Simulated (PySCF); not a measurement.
## Electronic structure of C₂H₆BBrSi in real space

```xyz
11

C    -2.2735    0.1856   -0.3253
C    -0.9546    0.4036   -0.2868
B     0.0765   -0.6876    0.0567
Si    1.9628   -0.2793    0.3462
Br    2.3497    1.9241    0.0875
H    -2.9873    0.9659   -0.5438
H    -2.6882   -0.7906   -0.1257
H    -0.6261    1.4198   -0.4893
H    -0.3031   -1.7950    0.1570
H     2.5100   -0.5007    1.6899
H     2.9395   -0.8432   -0.5925
```

Geometry: GFN2-xTB.

Method: PySCF 2.14.0, CAM-B3LYP/def2-SVPD, SCF density, gas phase.

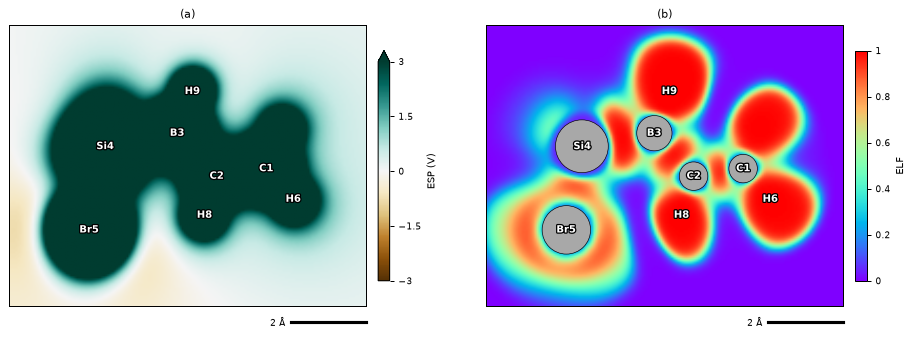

Figure 1. (a) molecular electrostatic potential; (b) electron localisation function on the plane of atoms C2, B3 and H9. Grey discs cover the atomic cores in the ELF map.

Q: Interpret the plot.

A:
- The plane passes through C, B, Si, Br and H nuclei.
- C–C (1.34 Å): the ELF peaks at about 0.95 between the atoms (a short, multiple covalent bond).
- C–B (1.54 Å): the ELF peaks at about 1 between the atoms, as expected for a covalent bond.
- Si–B (1.95 Å): the ELF peaks at about 1 between the atoms; a covalent bond.
- Si–Br (2.25 Å): the ELF peaks at about 0.85 between the atoms, as expected for a polar covalent bond.
- C–H (1.08 Å): the ELF climbs to about 1 towards the hydrogen, as it does in any bond to H (a covalent bond by its length).
- The ELF also peaks beside Br5, away from the bonds: lone-pair regions.
- In this plane, outside the dense part of the molecule, the potential is most negative (−0.8 V) near Br5.

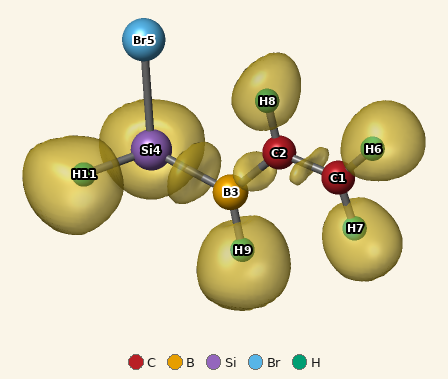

Figure 2. Isosurface of the ELF at 0.9 (yellow), seen at a tilt. Only the valence region is drawn (cores and ρ < 0.01 e/Å³ removed).

Q: Identify the bonds, lone pairs and shells in this picture.

A: At this value the surface marks out one region between bonded B–C atoms (shared pairs), one region between bonded B–Si atoms (shared pairs), one region between bonded C–C atoms (shared pairs) and six regions around hydrogen nuclei.

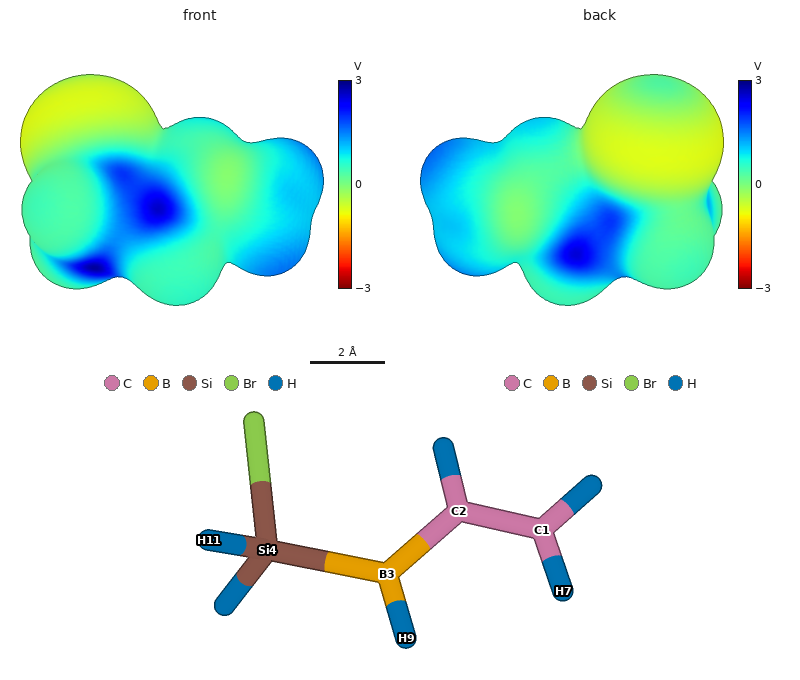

Figure 3. The molecular electrostatic potential painted on the density surface at 0.004 e/bohr³, seen from the front and from behind; red is negative and blue positive. The bare structure is drawn below in the same view.

Q: Which sites attract a positive test charge, and which a negative one?

A: A positive charge is drawn to the negative regions and a negative charge to the positive ones. The most negative region (about −0.7 V, or −16 kcal/mol for a unit charge) lies over Br5, the most positive (about +2.5 V, or +58 kcal/mol for a unit charge) over B3 and Si4. Br5 shows a σ-hole: about +0.3 V at the tip opposite its bond, against about −0.5 V, or −12 kcal/mol for a unit charge on its flanks.

Q: How polar is the molecule by this calculation?

A: Its dipole moment is 3.07 D.

Run time: the TDDFT CAM-B3LYP/def2-SVPD run behind this (11 atoms in its input) took 47 s of wall time on one thread of Arm Neoverse N1, with a peak memory of 0.75 GiB. The host was shared with other jobs, which can slow a run.
